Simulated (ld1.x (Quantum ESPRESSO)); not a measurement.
# Ga: generating and testing a PAW potential, part 2 of 2

Aim: build the potential from the settings below, then test how well it stands in for the atom: other configurations, scattering, ghost states and the plane-wave cutoff that it needs.

ld1.x (Quantum ESPRESSO) 7.5; PBE, scalar-relativistic. Step numbers count through all parts.

### 3 Transferability test

Ga.test.in

```
 &input
   title='Ga', zed=31., rel=1, dft='PBE', iswitch=2,
   config='[Ar] 3d10 4s2 4p0.75'
 /
 &test
   file_pseudo='Ga.UPF', nconf=8,
   configts(1)='3d10 4s2 4p0.75',
   configts(2)='3d10 4s2 4p1',
   configts(3)='3d10 4s2 4p0',
   configts(4)='3d10 4s1 4p0',
   configts(5)='3d9 4s2 4p2',
   configts(6)='3d9 4s0 4p0',
   configts(7)='3d10 4s1 4p2',
   configts(8)='3d9 4s2 4p1'
 /
```

Run with:

```
$ ld1.x < Ga.test.in > Ga.test.out
```

Ga.test.out, the pseudopotential blocks, each with the warnings that came before it:

```text
     ---------------------- Testing the pseudopotential ----------------------

     Ga
     scalar relativistic calculation

     atomic number is 31.00   valence charge is 13.00
     dft =SLA  PW   PBX  PBC   lsd =0 sic =0 latt =0  beta=0.20 tr2=1.0E-14
     mesh =1205 r(mesh) = 101.09016 xmin = -7.00 dx = 0.01250

     n l     nl             e AE (Ry)        e PS (Ry)    De AE-PS (Ry)
     3 2     3D   1(10.00)       -1.54244       -1.54246        0.00002
     1 0     4S   1( 2.00)       -0.78090       -0.78091        0.00000
     2 1     4P   1( 0.75)       -0.29703       -0.29703        0.00000

     eps = 5.9E-16  iter =  4

     Etot =   -3887.818520 Ry,   -1943.909260 Ha,  -52896.465706 eV
     Etotps =  -277.655558 Ry,    -138.827779 Ha,   -3777.696322 eV

     Ekin =     268.560056 Ry,     134.280028 Ha,    3653.945706 eV
     Encl =    -539.160082 Ry,    -269.580041 Ha,   -7335.646621 eV
     Ehrt =     143.803951 Ry,      71.901976 Ha,    1956.552434 eV
     Ecxc =    -150.859484 Ry,     -75.429742 Ha,   -2052.547841 eV
     (Ecc =     -23.875603 Ry,     -11.937801 Ha,    -324.844126 eV)

     ---------------------- End of pseudopotential test ----------------------

     ---------------------- Testing the pseudopotential ----------------------

     Ga
     scalar relativistic calculation

     atomic number is 31.00   valence charge is 13.00
     dft =SLA  PW   PBX  PBC   lsd =0 sic =0 latt =0  beta=0.20 tr2=1.0E-14
     mesh =1205 r(mesh) = 101.09016 xmin = -7.00 dx = 0.01250

     n l     nl             e AE (Ry)        e PS (Ry)    De AE-PS (Ry)
     3 2     3D   1(10.00)       -1.40782       -1.40797        0.00014
     1 0     4S   1( 2.00)       -0.65769       -0.65775        0.00006
     2 1     4P   1( 1.00)       -0.18956       -0.18961        0.00005

     eps = 2.0E-15  iter =  9

     Etot =   -3887.879138 Ry,   -1943.939569 Ha,  -52897.290452 eV
     Etotps =  -277.716187 Ry,    -138.858094 Ha,   -3778.521220 eV
     dEtot_ae =      -0.060618 Ry
     dEtot_ps =      -0.060629 Ry,   Delta E=       0.000011 Ry

     Ekin =     268.606131 Ry,     134.303066 Ha,    3654.572594 eV
     Encl =    -540.897115 Ry,    -270.448557 Ha,   -7359.280155 eV
     Ehrt =     145.514005 Ry,      72.757003 Ha,    1979.818902 eV
     Ecxc =    -150.939209 Ry,     -75.469605 Ha,   -2053.632561 eV
     (Ecc =     -23.875603 Ry,     -11.937801 Ha,    -324.844126 eV)

     ---------------------- End of pseudopotential test ----------------------

     ---------------------- Testing the pseudopotential ----------------------

     Ga
     scalar relativistic calculation

     atomic number is 31.00   valence charge is 13.00
     dft =SLA  PW   PBX  PBC   lsd =0 sic =0 latt =0  beta=0.20 tr2=1.0E-14
     mesh =1205 r(mesh) = 101.09016 xmin = -7.00 dx = 0.01250

     n l     nl             e AE (Ry)        e PS (Ry)    De AE-PS (Ry)
     3 2     3D   1(10.00)       -2.01549       -2.01538       -0.00010
     1 0     4S   1( 2.00)       -1.20034       -1.20033       -0.00001
     2 1     4P   1( 0.00)       -0.66647       -0.66655        0.00008

     eps = 1.2E-15  iter = 11

     Etot =   -3887.461073 Ry,   -1943.730537 Ha,  -52891.602393 eV
     Etotps =  -277.298076 Ry,    -138.649038 Ha,   -3772.832530 eV
     dEtot_ae =       0.357447 Ry
     dEtot_ps =       0.357482 Ry,   Delta E=      -0.000035 Ry

     Ekin =     268.244317 Ry,     134.122158 Ha,    3649.649858 eV
     Encl =    -532.976322 Ry,    -266.488161 Ha,   -7251.512276 eV
     Ehrt =     138.013115 Ry,      69.006558 Ha,    1877.764096 eV
     Ecxc =    -150.579187 Ry,     -75.289593 Ha,   -2048.734208 eV
     (Ecc =     -23.875603 Ry,     -11.937801 Ha,    -324.844126 eV)

     ---------------------- End of pseudopotential test ----------------------

     ---------------------- Testing the pseudopotential ----------------------

     Ga
     scalar relativistic calculation

     atomic number is 31.00   valence charge is 13.00
     dft =SLA  PW   PBX  PBC   lsd =0 sic =0 latt =0  beta=0.20 tr2=1.0E-14
     mesh =1205 r(mesh) = 101.09016 xmin = -7.00 dx = 0.01250

     n l     nl             e AE (Ry)        e PS (Ry)    De AE-PS (Ry)
     3 2     3D   1(10.00)       -2.89274       -2.89279        0.00006
     1 0     4S   1( 1.00)       -1.91606       -1.91629        0.00023
     2 1     4P   1( 0.00)       -1.30377       -1.30462        0.00085

     eps = 2.9E-15  iter = 10

     Etot =   -3885.908206 Ry,   -1942.954103 Ha,  -52870.474558 eV
     Etotps =  -275.744959 Ry,    -137.872479 Ha,   -3751.701286 eV
     dEtot_ae =       1.910314 Ry
     dEtot_ps =       1.910600 Ry,   Delta E=      -0.000286 Ry

     Ekin =     266.781500 Ry,     133.390750 Ha,    3629.747224 eV
     Encl =    -520.506426 Ry,    -260.253213 Ha,   -7081.850694 eV
     Ehrt =     128.000439 Ry,      64.000220 Ha,    1741.534693 eV
     Ecxc =    -150.020472 Ry,     -75.010236 Ha,   -2041.132509 eV
     (Ecc =     -23.875603 Ry,     -11.937801 Ha,    -324.844126 eV)

     ---------------------- End of pseudopotential test ----------------------

     Warning: n=3, l=2 expected 0 nodes, found 1
     ---------------------- Testing the pseudopotential ----------------------

     Ga
     scalar relativistic calculation

     atomic number is 31.00   valence charge is 13.00
     dft =SLA  PW   PBX  PBC   lsd =0 sic =0 latt =0  beta=0.20 tr2=1.0E-14
     mesh =1205 r(mesh) = 101.09016 xmin = -7.00 dx = 0.01250

     n l     nl             e AE (Ry)        e PS (Ry)    De AE-PS (Ry)
     3 2     3D   1( 9.00)       -2.06260       -2.08815        0.02555  !
     1 0     4S   1( 2.00)       -0.83426       -0.83424       -0.00002
     2 1     4P   1( 2.00)       -0.28571       -0.28575        0.00004

     eps = 4.7E-15  iter = 17

     Etot =   -3886.386008 Ry,   -1943.193004 Ha,  -52876.975387 eV
     Etotps =  -276.210730 Ry,    -138.105365 Ha,   -3758.038431 eV
     dEtot_ae =       1.432512 Ry
     dEtot_ps =       1.444828 Ry,   Delta E=      -0.012316 Ry

     Ekin =     263.926749 Ry,     131.963375 Ha,    3590.906360 eV
     Encl =    -528.660725 Ry,    -264.330362 Ha,   -7192.795589 eV
     Ehrt =     138.433403 Ry,      69.216702 Ha,    1883.482404 eV
     Ecxc =    -149.910158 Ry,     -74.955079 Ha,   -2039.631605 eV
     (Ecc =     -23.875603 Ry,     -11.937801 Ha,    -324.844126 eV)

     ---------------------- End of pseudopotential test ----------------------

     ---------------------- Testing the pseudopotential ----------------------

     Ga
     scalar relativistic calculation

     atomic number is 31.00   valence charge is 13.00
     dft =SLA  PW   PBX  PBC   lsd =0 sic =0 latt =0  beta=0.20 tr2=1.0E-14
     mesh =1205 r(mesh) = 101.09016 xmin = -7.00 dx = 0.01250

     n l     nl             e AE (Ry)        e PS (Ry)    De AE-PS (Ry)
     3 2     3D   1( 9.00)       -5.56487       -5.61900        0.05412  !
     1 0     4S   1( 0.00)       -3.74360       -3.75266        0.00905  !
     2 1     4P   1( 0.00)       -2.94776       -2.96155        0.01379  !

     eps = 1.1E-15  iter = 11

     Etot =   -3878.914899 Ry,   -1939.457449 Ha,  -52775.325765 eV
     Etotps =  -268.725622 Ry,    -134.362811 Ha,   -3656.198341 eV
     dEtot_ae =       8.903621 Ry
     dEtot_ps =       8.929937 Ry,   Delta E=      -0.026315 Ry

     Ekin =     255.055160 Ry,     127.527580 Ha,    3470.202233 eV
     Encl =    -477.010009 Ry,    -238.505004 Ha,   -6490.051794 eV
     Ehrt =     100.780237 Ry,      50.390118 Ha,    1371.184976 eV
     Ecxc =    -147.551010 Ry,     -73.775505 Ha,   -2007.533757 eV
     (Ecc =     -23.875603 Ry,     -11.937801 Ha,    -324.844126 eV)

     ---------------------- End of pseudopotential test ----------------------

     ---------------------- Testing the pseudopotential ----------------------

     Ga
     scalar relativistic calculation

     atomic number is 31.00   valence charge is 13.00
     dft =SLA  PW   PBX  PBC   lsd =0 sic =0 latt =0  beta=0.20 tr2=1.0E-14
     mesh =1205 r(mesh) = 101.09016 xmin = -7.00 dx = 0.01250

     n l     nl             e AE (Ry)        e PS (Ry)    De AE-PS (Ry)
     3 2     3D   1(10.00)       -1.54605       -1.54580       -0.00025
     1 0     4S   1( 1.00)       -0.73819       -0.73821        0.00003
     2 1     4P   1( 2.00)       -0.24611       -0.24608       -0.00003

     eps = 1.3E-15  iter = 11

     Etot =   -3887.398627 Ry,   -1943.699314 Ha,  -52890.752772 eV
     Etotps =  -277.235590 Ry,    -138.617795 Ha,   -3771.982358 eV
     dEtot_ae =       0.419893 Ry
     dEtot_ps =       0.419969 Ry,   Delta E=      -0.000076 Ry

     Ekin =     268.220212 Ry,     134.110106 Ha,    3649.321888 eV
     Encl =    -538.528340 Ry,    -269.264170 Ha,   -7327.051326 eV
     Ehrt =     143.892859 Ry,      71.946430 Ha,    1957.762085 eV
     Ecxc =    -150.820321 Ry,     -75.410161 Ha,   -2052.015006 eV
     (Ecc =     -23.875603 Ry,     -11.937801 Ha,    -324.844126 eV)

     ---------------------- End of pseudopotential test ----------------------

     ---------------------- Testing the pseudopotential ----------------------

     Ga
     scalar relativistic calculation

     atomic number is 31.00   valence charge is 13.00
     dft =SLA  PW   PBX  PBC   lsd =0 sic =0 latt =0  beta=0.20 tr2=1.0E-14
     mesh =1205 r(mesh) = 101.09016 xmin = -7.00 dx = 0.01250

     n l     nl             e AE (Ry)        e PS (Ry)    De AE-PS (Ry)
     3 2     3D   1( 9.00)       -2.71320       -2.74076        0.02757  !
     1 0     4S   1( 2.00)       -1.42025       -1.42081        0.00056
     2 1     4P   1( 1.00)       -0.81681       -0.81772        0.00092

     eps = 5.5E-15  iter = 14

     Etot =   -3885.843536 Ry,   -1942.921768 Ha,  -52869.594673 eV
     Etotps =  -275.667821 Ry,    -137.833911 Ha,   -3750.651780 eV
     dEtot_ae =       1.974985 Ry
     dEtot_ps =       1.987737 Ry,   Delta E=      -0.012753 Ry

     Ekin =     263.341919 Ry,     131.670960 Ha,    3582.949343 eV
     Encl =    -520.002012 Ry,    -260.001006 Ha,   -7074.987799 eV
     Ehrt =     130.461956 Ry,      65.230978 Ha,    1775.025343 eV
     Ecxc =    -149.469685 Ry,     -74.734843 Ha,   -2033.638667 eV
     (Ecc =     -23.875603 Ry,     -11.937801 Ha,    -324.844126 eV)

     ---------------------- End of pseudopotential test ----------------------
```

Energies count from the reference configuration 3d10 4s2 4p0.75; the error is all-electron less pseudo. A star marks tests that logged a warning.

| valence configuration | charge | ΔE all-electron (eV) | error AE − PS (meV) |
| --- | --- | --- | --- |
| 3d10 4s2 4p1 | 0 | -0.825 | +0.1 |
| 3d10 4s2 4p0 | +1 | 4.863 | -0.5 |
| 3d10 4s1 4p0 | +2 | 25.991 | -3.9 |
| 3d9 4s2 4p2 * | 0 | 19.490 | -168 |
| 3d9 4s0 4p0 | +4 | 121.140 | -358 |
| 3d10 4s1 4p2 | 0 | 5.713 | -1.0 |
| 3d9 4s2 4p1 | +1 | 26.871 | -174 |

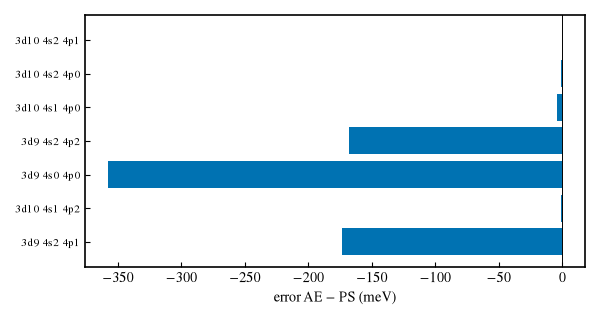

Error of the potential in each test configuration.

### 4 Logarithmic derivatives

Taken from the files of the generation run. The phase is arctan(r·u′/u) with u = r·R, unwrapped, with energies in Ry. A pole is an energy at which the radial function vanishes at the test radius. The pseudo phase is shifted by a multiple of π to meet the all-electron one at the reference energy. Levels narrower than the energy grid can be missing from the poles. The last column is the largest difference on the grid between −1 and +1 Ry.

```tsv
channel	radius (bohr)	reference (Ry)	poles AE	poles PS	window around the reference with phases within 0.05 rad (Ry)	largest difference near zero (rad)
s	3.19	-0.78	-0.35, 4.22	-0.35, 4.22	the whole range	0.000
p	3.19	-0.30	0.50	0.49	below 1.9	0.006
d	3.19	-1.54	-1.53, 2.01	-1.53, 2.01	the whole range	0.001
```

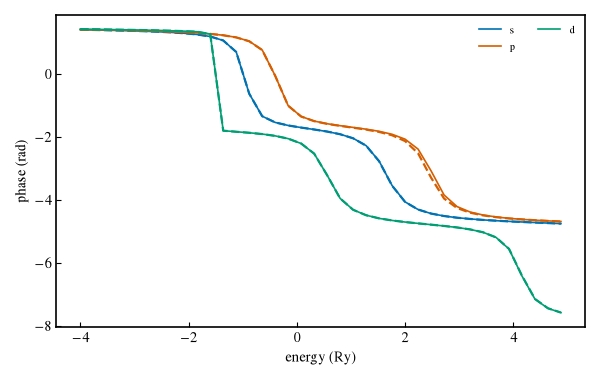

Phases by channel: all-electron solid, pseudo dashed.

### 5 Plane-wave convergence, by spherical Bessel functions

A separate test, outside the generator: the pseudo-atom's Hamiltonian at the reference potential is diagonalised in spherical Bessel functions j_l(qr) that vanish at 20 bohr, with q² up to the cutoff.

All-electron valence levels (Ry): 4s -0.7809, 4p -0.2970, 3d -1.5424. The lowest levels of each channel (Ry) by cutoff; the last column sums, over occupied levels, occupation times the distance from the level at 400 Ry. A positive value at high cutoff is not a bound level.

```tsv
cutoff (Ry)	s #1	p #1	d #1	f #1	Σ f·Δε (mRy)
8	-0.7807	-0.2969	-0.0009	0.0675	15416.5
21	-0.7809	-0.2970	-0.0056	0.0675	15368.9
50	-0.7809	-0.2970	-0.8924	0.0675	6500.6
90	-0.7809	-0.2970	-1.5268	0.0675	156.7
160	-0.7809	-0.2970	-1.5418	0.0675	6.7
180	-0.7809	-0.2970	-1.5422	0.0675	2.4
260	-0.7809	-0.2970	-1.5424	0.0675	0.6
350	-0.7809	-0.2970	-1.5425	0.0675	0.1
400	-0.7809	-0.2970	-1.5425	0.0675	0.0
```

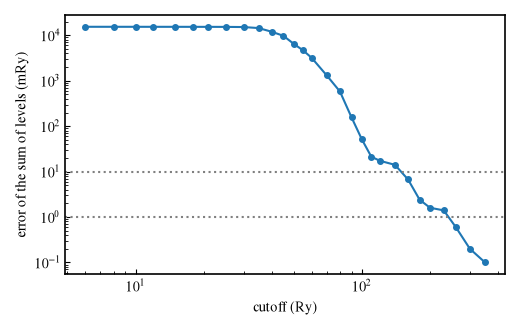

Occupation-weighted error of the valence levels against the cutoff; the dotted lines mark 10 and 1 mRy.

The sum stays within 10 mRy from 160 Ry and within 1 mRy from 260 Ry. The sum leaves out empty levels, which can need more. Ghost test: no level below the all-electron spectrum of its channel (s, p, d, f tested).

### 6 Summary of results

What follows sums up all 2 parts.

| quantity | value |
| --- | --- |
| cutoffs for 10 and 1 mRy, occupied levels | 160 Ry and 260 Ry |
| bound ghosts | none found |
| largest test error (AE − PS) | -358 meV, for 3d9 4s0 4p0 |
| largest phase difference near zero energy, channels read | 0.006 rad |
| lowest eigenvalue of the overlap (Bessel basis) | 0.694 (s) |
| density cutoff estimated by the generator | 721 Ry |

In words: The worst unpolarised test, 3d9 4s0 4p0, is off by 358 meV on 121.1 eV; by total energies transferability rates as fair for so large an energy. That test lies far up in energy; among those under 40 eV, nearer to bonding, the largest error is 174 meV. It counts as very hard, with 160 Ry needed at the looser tolerance. The slowest occupied level is 3d: taken alone it needs 160 Ry to come within 1 mRy, against 8 Ry for 4s. The Bessel-basis test finds no level below the valence levels. Near zero energy the phases of the channels with partial waves agree within 0.006 rad. All of this concerns the isolated atom, not yet a solid.

Time and hardware: the run behind this needed 1.6 s of wall time on one thread of Arm Neoverse V2. The machine was shared with other jobs.
